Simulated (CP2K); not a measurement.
# PBE/TZV2P-MOLOPT-PBE-GTH (core potential) run of AlSiH5O2 (SMILES O[SiH2][O][AlH2])

Aim: the energy change on altering one bond length of AlSiH5O2 at PBE/TZV2P-MOLOPT-PBE-GTH (core potential), from 2 runs. 

The results are computed with CP2K 2026.2.

1 further run of the same task is left out (set aside as unsound or not needed). Runs told in other sessions of the task aren't counted.

## 1. The structure to begin with

AlSiH5O2 has 9 atoms, charge 0, and is taken as a singlet. As SMILES, `O[SiH2][O][AlH2]`. The shape is that of a PBE0-D4/def2-TZVP optimisation. This is one conformer, not always the lowest.

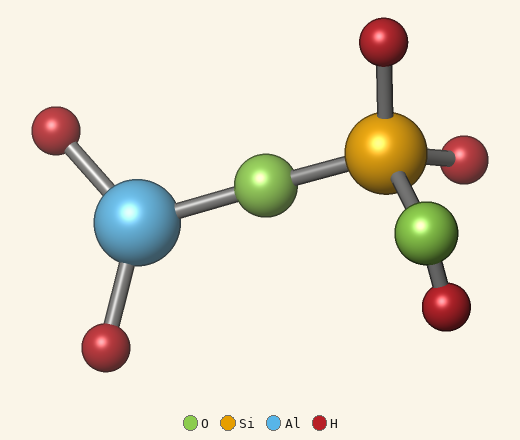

The structure, seen from a chosen angle (oxygen green, silicon amber, aluminium blue, hydrogen red).

## 2. The energy at PBE/TZV2P-MOLOPT-PBE-GTH (core potential)

molecule.xyz

```xyz
9

O     -0.795100     1.829400    -0.898200
Si     0.173000     1.196700     0.266900
O      0.250800    -0.418900     0.197700
Al     0.325700    -2.080500    -0.060600
H     -1.740800     1.705800    -0.810900
H      1.506100     1.782800     0.005000
H     -0.337300     1.564900     1.614200
H     -0.959500    -2.795700    -0.636800
H      1.665600    -2.830600     0.305400
```

mol.inp

```
&GLOBAL
   PROJECT mol
   RUN_TYPE ENERGY
   PRINT_LEVEL MEDIUM
&END GLOBAL
&FORCE_EVAL
   METHOD QUICKSTEP
   &DFT
      BASIS_SET_FILE_NAME BASIS_MOLOPT_UZH
      POTENTIAL_FILE_NAME POTENTIAL_UZH
      # Quickstep
      &QS
         METHOD GPW
         EPS_DEFAULT 1.0E-10
      &END QS
      # real-space grids
      &MGRID
         CUTOFF 400
         REL_CUTOFF 50
         NGRIDS 4
      &END MGRID
      &POISSON
         PERIODIC NONE
         POISSON_SOLVER MULTIPOLE
      &END POISSON
      &SCF
         SCF_GUESS ATOMIC
         EPS_SCF 1.0E-06
         MAX_SCF 30
         &OT
            MINIMIZER DIIS
            PRECONDITIONER FULL_ALL
         &END OT
         &OUTER_SCF
            EPS_SCF 1.0E-06
            MAX_SCF 10
         &END OUTER_SCF
      &END SCF
      &XC
         &XC_FUNCTIONAL PBE
         &END XC_FUNCTIONAL
      &END XC
      &PRINT
         &MOMENTS
            PERIODIC F
            REFERENCE COM
            MAX_MOMENT 1
         &END MOMENTS
         &MO_CUBES
            NLUMO 1
            NHOMO -1
            WRITE_CUBE F
         &END MO_CUBES
         &HIRSHFELD OFF
         &END HIRSHFELD
      &END PRINT
   &END DFT
   &SUBSYS
      &CELL
         ABC 10.4 11.7 9.5
         PERIODIC NONE
      &END CELL
      &TOPOLOGY
         COORD_FILE_NAME molecule.xyz
         COORD_FILE_FORMAT XYZ
         &CENTER_COORDINATES
         &END CENTER_COORDINATES
      &END TOPOLOGY
      &KIND O
         BASIS_SET TZV2P-MOLOPT-PBE-GTH-q6
         POTENTIAL GTH-PBE-q6
      &END KIND
      &KIND Si
         BASIS_SET TZV2P-MOLOPT-PBE-GTH-q4
         POTENTIAL GTH-PBE-q4
      &END KIND
      &KIND Al
         BASIS_SET TZV2P-MOLOPT-PBE-GTH-q3
         POTENTIAL GTH-PBE-q3
      &END KIND
      &KIND H
         BASIS_SET TZV2P-MOLOPT-PBE-GTH-q1
         POTENTIAL GTH-PBE-q1
      &END KIND
   &END SUBSYS
&END FORCE_EVAL
```

Launch:

```sh
OMP_NUM_THREADS=1 cp2k.psmp -i mol.inp -o mol.out
```

The log of the run:

```text
CP2K| version string:                                       CP2K version 2026.2
[...]
 GLOBAL| Method name                                                        CP2K
[...]
 GLOBAL| Run type                                                         ENERGY
[...]
 DFT| Spin restricted Kohn-Sham (RKS) calculation                            RKS
 DFT| Multiplicity                                                             1
[...]
 DFT| Charge                                                                   0
[...]
 FUNCTIONAL| PBE:
 QS| Method:                                                                 GPW
[...]
 QS| Density cutoff [a.u.]:                                                200.0
[...]
 QS| Relative density cutoff [a.u.]:                                        25.0
[...]
                             - Atoms:                                          9
[...]
                             - Spherical basis functions:                    186
[...]
 Number of electrons:                                                         24
[...]
     1 OT DIIS     0.15E+00    1.3     0.10545556       -39.2683232881 -3.93E+01
[...]
    18 OT DIIS     0.15E+00    1.4     0.00000053       -41.0915605119 -1.14E-10
  *** SCF run converged in    18 steps ***
[...]
  Overlap energy of the core charge distribution:               0.00000007482751
  Self energy of the core charge distribution:               -106.01502200206004
  Core Hamiltonian energy:                                     29.84704435570801
  Hartree energy:                                              45.94443422185305
  Exchange-correlation energy:                                -10.86801716218728
  Total energy:                                               -41.09156051185875
[...]
                     Mulliken Population Analysis
 #  Atom  Element  Kind  Atomic population                           Net charge
       1     O        1          6.379929                             -0.379929
       2     Si       2          3.285330                              0.714670
       3     O        1          6.661155                             -0.661155
       4     Al       3          2.369166                              0.630834
       5     H        4          0.874363                              0.125637
       6     H        4          1.090773                             -0.090773
       7     H        4          1.103372                             -0.103372
       8     H        4          1.119586                             -0.119586
       9     H        4          1.116327                             -0.116327
 # Total charge                             24.000000                  0.000000
[...]
  Dipole moment [Debye]
    X= -0.1009349E+01 Y= -0.8617021E+00 Z=  0.4111001E+00  Total=      1.3893596
[...]
 WARNING : did not converge in ot_eigensolver
 number of iterations          299  exceeded maximum
 current gradient / target gradient   1.5851328009590268E-004  /    1.0000000000000001E-005
[...]
 HOMO - LUMO gap [eV] :    5.046748
 ENERGY| Total FORCE_EVAL ( QS ) energy [hartree]            -41.091560511858745
[...]
```

Run time: 27 s. Hardware: 1 thread of Arm Neoverse V2, shared host; peak memory 0.88 GiB.

## 3. The distorted shape, same level

calc.inp

```
&GLOBAL
  PROJECT_NAME calc
  RUN_TYPE ENERGY
  PRINT_LEVEL MEDIUM
&END GLOBAL

&FORCE_EVAL
  METHOD Quickstep
  &DFT
    BASIS_SET_FILE_NAME BASIS_MOLOPT_UZH
    POTENTIAL_FILE_NAME POTENTIAL_UZH
    CHARGE 0
    MULTIPLICITY 1
    &QS
      METHOD GPW
      EPS_DEFAULT 1.0E-10
    &END QS
    &MGRID
      CUTOFF 400
      REL_CUTOFF 50
      NGRIDS 4
    &END MGRID
    &POISSON
      PERIODIC NONE
      POISSON_SOLVER MULTIPOLE
    &END POISSON
    &SCF
      SCF_GUESS ATOMIC
      EPS_SCF 1.0E-06
      MAX_SCF 80
      ADDED_MOS 10
      &DIAGONALIZATION
        ALGORITHM STANDARD
      &END DIAGONALIZATION
      &MIXING
        METHOD PULAY_MIXING
        ALPHA 0.4
        NBUFFER 4
      &END MIXING
    &END SCF
    &XC
      &XC_FUNCTIONAL PBE
      &END XC_FUNCTIONAL
    &END XC
    &PRINT
      &MOMENTS
        PERIODIC F
        REFERENCE COM
        MAX_MOMENT 1
      &END MOMENTS
      &MO ON
        ENERGIES T
        OCCUPATION_NUMBERS T
        NDIGITS 6
        &EACH
          QS_SCF 0
        &END EACH
        ADD_LAST NUMERIC
      &END MO
      &HIRSHFELD OFF
      &END HIRSHFELD
    &END PRINT
  &END DFT
  # structure
  &SUBSYS
    &CELL
      ABC [angstrom] 10.4 11.7 9.7
      PERIODIC NONE
    &END CELL
    &COORD
      O      4.442500     8.180000     3.492734
      Si     5.410600     7.547300     4.657834
      O      5.488400     5.931700     4.588634
      Al     5.563300     4.270100     4.330334
      H      3.496800     8.056400     3.580034
      H      6.743700     8.133400     4.395934
      H      4.823741     7.970740     6.207266
      H      4.278100     3.554900     3.754134
      H      6.903200     3.520000     4.696334
    &END COORD
    &KIND O
      BASIS_SET TZV2P-MOLOPT-PBE-GTH-q6
      POTENTIAL GTH-PBE-q6
    &END KIND
    &KIND Si
      BASIS_SET TZV2P-MOLOPT-PBE-GTH-q4
      POTENTIAL GTH-PBE-q4
    &END KIND
    &KIND Al
      BASIS_SET TZV2P-MOLOPT-PBE-GTH-q3
      POTENTIAL GTH-PBE-q3
    &END KIND
    &KIND H
      BASIS_SET TZV2P-MOLOPT-PBE-GTH-q1
      POTENTIAL GTH-PBE-q1
    &END KIND
  &END SUBSYS
&END FORCE_EVAL
```

Launch:

```sh
OMP_NUM_THREADS=1 cp2k.psmp -i calc.inp > calc.out 2>&1
```

The log of the run, shortened:

```text
CP2K| version string:                                       CP2K version 2026.2
[...]
 GLOBAL| Method name                                                        CP2K
[...]
 GLOBAL| Run type                                                         ENERGY
[...]
 DFT| Spin restricted Kohn-Sham (RKS) calculation                            RKS
 DFT| Multiplicity                                                             1
[...]
 DFT| Charge                                                                   0
[...]
 FUNCTIONAL| PBE:
 QS| Method:                                                                 GPW
[...]
 QS| Density cutoff [a.u.]:                                                200.0
[...]
 QS| Relative density cutoff [a.u.]:                                        25.0
[...]
                             - Atoms:                                          9
[...]
                             - Spherical basis functions:                    186
[...]
 Number of electrons:                                                         24
[...]
     1 NoMix/Diag. 0.40E+00    1.3     1.53417371       -40.5653336343 -4.06E+01
[...]
    25 Pulay/Diag. 0.40E+00    1.4     0.00000072       -41.0808167316  2.43E-07
  *** SCF run converged in    25 steps ***
[...]
  Overlap energy of the core charge distribution:               0.00000006602968
  Self energy of the core charge distribution:               -106.01502200206004
  Core Hamiltonian energy:                                     29.73028224038782
  Hartree energy:                                              46.02738398696786
  Exchange-correlation energy:                                -10.82346102288037
  Total energy:                                               -41.08081673155505
[...]
                     Mulliken Population Analysis
 #  Atom  Element  Kind  Atomic population                           Net charge
       1     O        1          6.368215                             -0.368215
       2     Si       2          3.286730                              0.713270
       3     O        1          6.653232                             -0.653232
       4     Al       3          2.366149                              0.633851
[...]
  Dipole moment [Debye]
    X= -0.8749332E+00 Y= -0.1003195E+01 Z=  0.3695941E-01  Total=      1.3316436
 ENERGY| Total FORCE_EVAL ( QS ) energy [hartree]            -41.080816731555053
[...]
```

Wall time 38 s (1 thread of Arm Neoverse V2, shared host); peak memory 1.2 GiB.

## 4. Summary of results

At PBE/TZV2P-MOLOPT-PBE-GTH (core potential):

| quantity | value |
| --- | --- |
| first shape: total energy | -41.09156 Eh |
| first shape: dipole moment | 1.39 D |
| first shape: HOMO energy | -6.98 eV |
| first shape: LUMO energy | -1.93 eV |
| first shape: HOMO–LUMO gap | 5.05 eV |
| distorted shape: total energy | -41.08082 Eh |
| distorted shape: dipole moment | 1.33 D |
| distorted shape: HOMO energy | -6.92 eV |
| distorted shape: LUMO energy | -1.97 eV |
| distorted shape: HOMO–LUMO gap | 4.95 eV |
| energy change with the Si2–H7 bond stretched from 1.487 to 1.710 Å | 0.292 eV |

With the Si2–H7 bond stretched from 1.487 to 1.710 Å the energy rises by 0.29 eV (6.7 kcal/mol). The first shape isn't relaxed at this level, so the change isn't measured from a minimum.
